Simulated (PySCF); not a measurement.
# C3CeN3 (Ce(NC)3): the cost of one run

The runs use PySCF 2.14.0; r2SCAN, Ce lcecp-1-SVP with ECP47, N def2-SVP, C def2-SVP; scalar-relativistic core potentials, no spin–orbit coupling.

3 further runs of the same task are left out: 2 for a known fault of the program, 1 that didn't finish.

### 1 Where the work starts

7 atoms, charge 0, spin multiplicity 1.

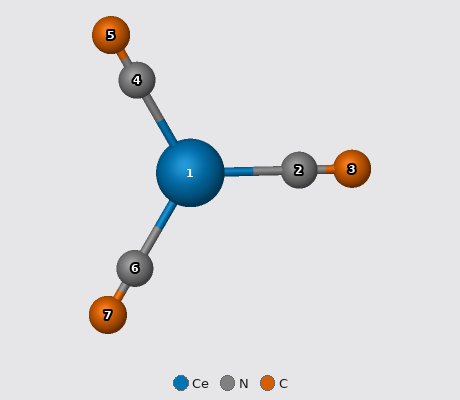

Start geometry, drawn with cerium blue, nitrogen grey, carbon orange; atoms are numbered from 1 in the order of the file.

As a file:

```
Ce    0.0000    0.0000    0.0000
N     2.4250    0.0000    0.0000
C     3.6050    0.0000    0.0000
N    -1.2125    2.1001    0.0000
C    -1.8025    3.1220    0.0000
N    -1.2125   -2.1001    0.0000
C    -1.8025   -3.1220    0.0000
```

Formal oxidation states: Ce +3. Each metal's 1 4f electrons lie in its core potential, so multiplicities, spins and levels count the valence alone.

### 2 SCF at the start, singlet

run.py (the lines that set the calculation) reads:

```python
mol = gto.M(atom='''
Ce     0.00000     0.00000     0.00000
N      2.42500     0.00000     0.00000
C      3.60500     0.00000     0.00000
N     -1.21250     2.10010     0.00000
C     -1.80250     3.12200     0.00000
N     -1.21250    -2.10010     0.00000
C     -1.80250    -3.12200     0.00000''',
    basis={'Ce': 'lcecp-1-SVP', 'N': 'def2-SVP', 'C': 'def2-SVP'},
    ecp={'Ce': 'lcecp-1-SVP'},
    charge=0, spin=0)
mf = dft.RKS(mol, xc='R2SCAN')
mf.grids.atom_grid = (50, 194)  # f atoms: unpruned, at least (60, 302)
mf = mf.density_fit()  # fitting sets: Ce AutoAux, N def2-universal-JKFIT, C def2-universal-JKFIT
mf.conv_tol = 1e-08; mf.max_cycle = 55
mf.kernel(dm0)  # dm0: free metal ions and neutral atoms
```

Command:

```bash
> OMP_NUM_THREADS=2 python run.py
```

What time and memory should one allow on 2 threads of Arm Neoverse V1, shared host?

About 5.6 s, with a peak of 0.65 GiB.
